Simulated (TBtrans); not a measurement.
# Conductance against thickness: layers of CaO(001) between Ta(100) leads

Runs of layers of CaO(001) between Ta(100) leads, by PBE in SIESTA and TBtrans, DZP basis; each point is a run of its own. Spin–orbit coupling is left out. Both spins are treated alike. The vertical scale is logarithmic.

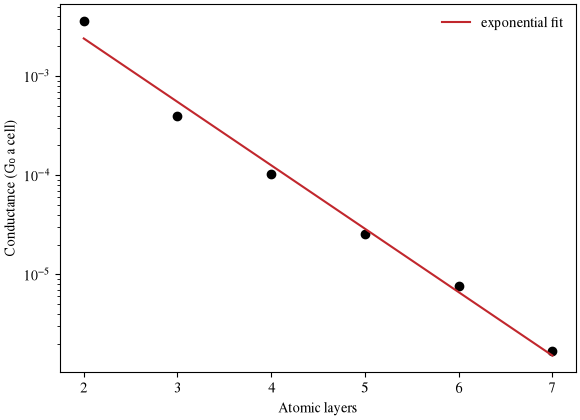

The conductance falls by a factor e for every 0.68 layers, which is a decay of β = 1.47 per layer.

```
Atomic layers  Conductance (G₀ a cell)
            2                  0.00361
            3                 0.000399
            4                 0.000102
            5              2.54 × 10⁻⁵
            6              7.64 × 10⁻⁶
            7              1.70 × 10⁻⁶
```

Values given without a source come from calculations.

Measured cost of this study's runs, whether or not they are used above (TBtrans, transmission, PBE, k-mesh 8×8×2, basis DZP, transverse mesh 16×16), all on 4 MPI ranks of Intel Xeon 6975P-C (Granite Rapids), shared host:

| formula | atoms | wall time |
| --- | --- | --- |
| CaTa6O | 16 | 76 s |
| Ca3Ta13O3 | 19 | 74 s |
| CaTa3O | 20 | 74 s |
| Ca5Ta13O5 | 23 | 81 s |
| CaTa2O | 24 | 82 s |
| Ca7Ta13O7 | 27 | 81 s |

Each time is that of one step. Some steps read the files of earlier runs, which need not all be listed here.
